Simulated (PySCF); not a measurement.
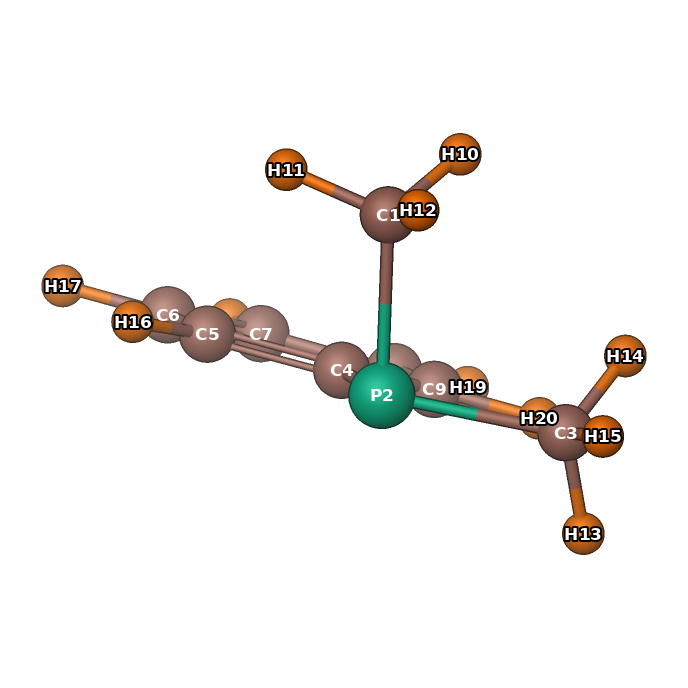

C4 lies behind P2. The molecule seen a little off the P2–C4 bond, P2 in front. Distant atoms are faded towards the background colour. Computed geometry: PBE0-D3(BJ)/def2-SVP optimisation. No frequency run is at hand to confirm it as a minimum.

> What is the torsion angle C1–P2–C4–C5? The sign is positive where the front bond must turn clockwise to cover the back bond.

−76°, synclinal (gauche).

The PBE0-D3(BJ)/def2-SVP geometry optimisation behind this (20 atoms in its input) took 3.6 min on one thread of Arm Neoverse V1, with a peak memory of 0.86 GiB. The host was shared, so the time is rough.
